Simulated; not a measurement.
## Single-point calculation of Sr$_{3}$Os

- system: Sr$_{3}$Os (Pm-3m, 4 atoms in the cell)
- method: DFT, PBE, dispersion d3bjatm, plane waves, PAW, no spin polarisation

The structure was made by swapping elements on the sites of another compound; it need not be a known phase. Figures and captions count atoms from 1; the log counts them from 0 in places.

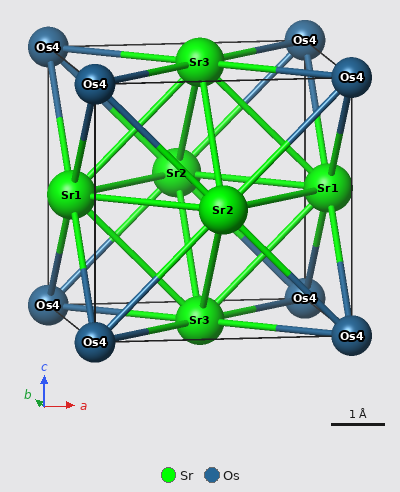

**Figure 1.** The structure as given in the input (ball-and-stick view of the cell of the calculation, seen slightly off an axis; atoms are numbered from 1 in the order of the input).

Input
```yaml
crystal:
  lattice:
    - [5.0021771502, 0.0, 0.0]
    - [0.0, 5.0021771502, 0.0]
    - [0.0, 0.0, 5.0021771502]
  atoms:
    - { symbol: Sr, position: [0.0, 0.5, 0.5] }
    - { symbol: Sr, position: [0.5, 0.0, 0.5] }
    - { symbol: Sr, position: [0.5, 0.5, 0.0] }
    - { symbol: Os, position: [0.0, 0.0, 0.0] }
kpoints:
  mp_grid: { grid: [10, 10, 10] }
hamiltonian:
  xc: pbe
  pseudopotentials: { kind: paw, source: dft }
  dispersion: d3bjatm
scf:
  occupations: { method: fermi_dirac, width: 0.15 }
output:
  forces: true
  eigenvalues: true
  stress: true
```

Hardware: 1 thread of Arm Neoverse V1, 24 GiB of memory available, shared host.

Run as:
```bash
dft run input.yaml --threads 1 --pin off --max-ram 2560MiB --backend cpu --events-out ev --progress --plain --runs-dir out
```

The program's output
```
band count auto-derived: 29 (N_el = 46.0; filled up to band 23; 28 by the electrons, moments and atoms)
Engine: dft, aarch64-unknown-linux-gnu
Pseudopotentials: kind: paw
Pseudopotential: Sr, paw, valence charge 10, recommended cutoff 350 eV (normal), Sr.paw
Pseudopotential: Os, paw, valence charge 16, recommended cutoff 480 eV (normal), Os.paw
Functional definition: PBE
  parameter kappa = 0.804
  parameter beta = 0.06672455060314922
  exchange = pbe_x(kappa = kappa, mu = beta*pi^2/3)
  correlation = pbe_c(beta = beta)
Crystal: 4 atoms, lattice volume = 125.163 Å³
Basis set: ecut = 480 eV, 2945 PW (Γ), exchange–correlation on 72×72×72 points (8 copies of the dense FFT grid, shifted against one another)
Bands: 29, of which v1, the nominal top of the filled ones, is band 23 counted from 1 (22 counted from 0)
Symmetry: 48 space group operations
Space group: Pm-3m (ITA 221), of the structure as read, at distance tolerance 5.0e-5 Å
k-points: 56 of 1000
Non-local potential: Sr, projectors of the file, l = 0: 2, l = 1: 2, l = 2: 2, l = 3: 1
Non-local potential: Os, projectors of the file, l = 0: 3, l = 1: 3, l = 2: 2
PAW form: soft (Blöchl's): semilocal exchange-correlation on the pseudo side does not see the compensation charge
PAW one-centre angular grid: Sr, 194 points (default); XC on 64 Gauss nodes
PAW one-centre angular grid: Os, 590 points (default); XC on 64 Gauss nodes
Initial density: superposition of atomic densities (chi_scale 0.1, normalization cell, long waves kept (reshape's long-wave potential 0.00 eV rms))
Initial wavefunctions: pseudopotential atomic-orbital guess
Functional: x = pbe(κ = 0.804, μ = 0.2195149727645171), c = pbe(β = 0.06672455060314922)
SCF iter   1: F=—  HF=-22111.476385 eV  |F-HF|=—  |Δ(HF+E_count)|=         —  Δρ=1.77e-1  dr2=1.27e2  ethr=3.10e-3  ⟨swp⟩=8.2  Hψ=19464  notcnv=0
automatic band count: the SCF goes on with 35 bands, as 29 were too few: the levels above may hold too much charge
preconditioner: auto → Kerker (q_TF=auto, 2.309 Å⁻¹)  [metal: Δε(μ)=0.006 eV  Ē_g=3.581 eV  σ=0.150 eV  W_gap=0.01  n_scr=26 (ndim 8)  ℏωp=12.4 eV  f_vac=0.000  D(μ)=6.82/eV (n_scr^D=80)]
SCF iter   2: F=—  HF=-22101.760792 eV  |F-HF|=—  |Δ(HF+E_count)|=    9.72e0  Δρ=1.87e-2  dr2=7.87e-1  ethr=3.10e-3  ⟨swp⟩=4.5  Hψ=5106  notcnv=0
SCF iter   3: F=—  HF=-22101.681409 eV  |F-HF|=—  |Δ(HF+E_count)|=   7.94e-2  Δρ=6.87e-3  dr2=5.02e-2  ethr=1.71e-3  ⟨swp⟩=1.0  Hψ=2340  notcnv=0
SCF iter   4: F=—  HF=-22101.675675 eV  |F-HF|=—  |Δ(HF+E_count)|=   5.73e-3  Δρ=2.27e-3  dr2=5.62e-3  ethr=1.09e-4  ⟨swp⟩=2.8  Hψ=3297  notcnv=0
SCF iter   5: F=—  HF=-22101.676176 eV  |F-HF|=—  |Δ(HF+E_count)|=   5.02e-4  Δρ=8.80e-4  dr2=1.33e-3  ethr=1.22e-5  ⟨swp⟩=1.6  Hψ=2762  notcnv=0
SCF iter   6: F=—  HF=-22101.676265 eV  |F-HF|=—  |Δ(HF+E_count)|=   8.85e-5  Δρ=1.87e-4  dr2=7.01e-5  ethr=2.89e-6  ⟨swp⟩=2.4  Hψ=2283  notcnv=0
SCF iter   7: F=—  HF=-22101.676239 eV  |F-HF|=—  |Δ(HF+E_count)|=   2.58e-5  Δρ=3.80e-5  dr2=3.05e-6  ethr=1.52e-7  ⟨swp⟩=1.3  Hψ=1997  notcnv=0
SCF iter   8: F=-22101.676239 eV  HF=-22101.676239 eV  |F-HF|=2.31e-8  |Δ(HF+E_count)|=   2.26e-7  Δρ=9.42e-6  dr2=8.90e-8  ethr=2.17e-10  ⟨swp⟩=4.5  Hψ=9091  notcnv=0
SCF 1 converged in 8 iterations: F = -22101.676239 eV  dr2 = 8.90e-8
  greatest PAW one-centre occupation: 0.998 electrons in one spin orbital (limit 2), on the Os atom at site 3 (counted from 0), in its partial waves of l = 0
SCF converged after 8 iterations
Free energy (F): -22101.676239 eV
Harris-Foulkes:  -22101.676239 eV  (|F-HF|=2.31e-8)
Internal energy: -22101.398332 eV  (E = F + TS)
E sigma→0 (E₀):  -22101.537285 eV
Entropy (-TS):   -0.277907 eV (-69.477 meV/atom)
Fermi energy:    9.750785 eV
--- Per-component energies (eV) ---
  E_band       = -530.849232
  E_kinetic    = 1501.022448
  E_local      = -3549.663344  (includes V_loc(G=0)·N_el)
  E_nonlocal   = 369.649453
  E_hartree    = 1059.154859
  E_xc         = -1032.316609
  E_vxc        = -903.115446  (∫ρ·V_xc dr)
  E_paw        = -16869.424644  (= ΣΔE_a)
  E_vpaw       = -67.061265  (= ΣTr[D̂ρ^β])
  E_aug_tail   = -0.000034  (compensation charges beyond the density's cutoff)
  E_ewald      = -3578.583856
  E_disp       = -1.236606  (pairwise vdW)
  E_smearing   = -0.277907  (= −TS)
  E_closure    = -0.000000  (closes the sum)
  Σ components = -22101.676239   (vs F -22101.676239, Δ=0.00e0)
--- Forces (eV/Å), atoms counted from 1 ---
  atom   1  Sr    -0.00000000    -0.00000000    -0.00000000
  atom   2  Sr     0.00000000     0.00000000    -0.00000000
  atom   3  Sr    -0.00000000     0.00000000     0.00000000
  atom   4  Os    -0.00000000    -0.00000000     0.00000000
  max |Σ_I F_I| component: 2.26e-29 eV/Å
--- Stress (GPa, compression-positive) ---
       -1.293454       0.000000       0.000000
       -0.000000      -1.293454      -0.000000
        0.000000       0.000000      -1.293454
  P = ⅓ Tr σ = -1.2935 GPa (-12.935 kbar)
--- Band table (eV; the first three rows and the last of 56) ---
  k-point 0: bands = ["-74.7895", "-34.1634", "-34.1634", "-34.1634", "-25.8689", "-25.7122", "-25.7122", "-8.2905", "-8.2905", "-8.2905", "-7.6988", "-7.6988", "-7.6988", "-7.5251", "-7.5251", "-7.5251", "5.2081", "7.8692", "8.1003", "8.1003", "8.6544", "8.6544", "8.6544", "11.5447", "11.5447", "11.5447", "12.4886", "12.4886", "12.6427", "12.6427", "12.6427", "15.5338", "15.5338", "15.5338", "16.3816"]
  k-point 1: bands = ["-74.7895", "-34.1634", "-34.1634", "-34.1634", "-25.8655", "-25.7156", "-25.7121", "-8.2809", "-8.2809", "-8.2760", "-7.7030", "-7.7030", "-7.7011", "-7.5478", "-7.5324", "-7.5324", "5.2957", "7.9279", "8.1412", "8.1506", "8.6784", "8.6940", "8.6940", "11.5002", "11.5314", "11.5314", "11.9392", "12.5221", "12.5623", "12.5623", "12.9161", "15.4600", "15.5679", "15.5679", "15.8669"]
  k-point 2: bands = ["-74.7895", "-34.1635", "-34.1634", "-34.1634", "-25.8557", "-25.7253", "-25.7120", "-8.2539", "-8.2539", "-8.2332", "-7.7165", "-7.7165", "-7.7073", "-7.6119", "-7.5504", "-7.5504", "5.5498", "8.0261", "8.2872", "8.3080", "8.7448", "8.8066", "8.8066", "11.1660", "11.3797", "11.4357", "11.4357", "12.4549", "12.4549", "12.6280", "13.0270", "14.9072", "15.2950", "15.4156", "15.4156"]
  k-point 55: bands = ["-74.7895", "-34.1635", "-34.1635", "-34.1635", "-25.7632", "-25.7632", "-25.7632", "-8.6729", "-8.1250", "-8.1250", "-8.1250", "-7.6441", "-7.6441", "-7.4484", "-7.4484", "-7.4484", "6.9470", "8.1284", "8.1284", "8.1284", "9.5038", "9.5038", "10.8562", "10.8562", "10.8562", "11.1180", "11.1180", "11.1180", "11.4597", "12.9544", "12.9544", "12.9544", "14.8762", "14.8762", "14.8762"]
```

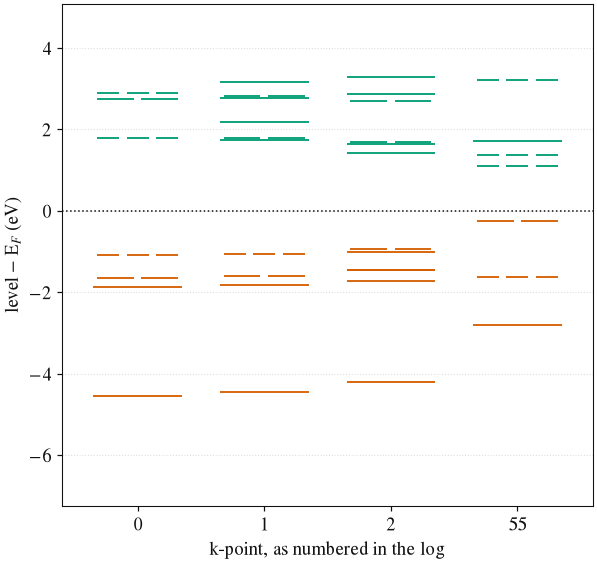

**Figure 2.** Kohn–Sham levels near the Fermi level (dotted) at the few k-points that the log prints; levels within 0.02 eV of each other stand side by side. The system is metallic on the full mesh.

Results in brief

```tsv
quantity	value
outcome	converged
space group (tolerance 0.01 Å)	Pm-3m (221)
electrons treated	46
free energy	−22101.6762 eV
Fermi energy	9.751 eV
gap on the k-point mesh	none (metallic)
pressure	−1.29 GPa
largest force (length of the vector)	under 0.001 eV/Å
wall time	20 s
peak memory	0.48 GiB
```

Notes

Settings chosen away from the usual ones: scf.occupations.method set to fermi_dirac (from gaussian); scf.occupations.width set to 0.15 (from 0.1); hamiltonian.pseudopotentials set to {"kind": "paw", "source": "dft"}; hamiltonian.dispersion set to d3bjatm; basis.ecutwfc removed. Spin–orbit coupling is left out, which matters for Os.
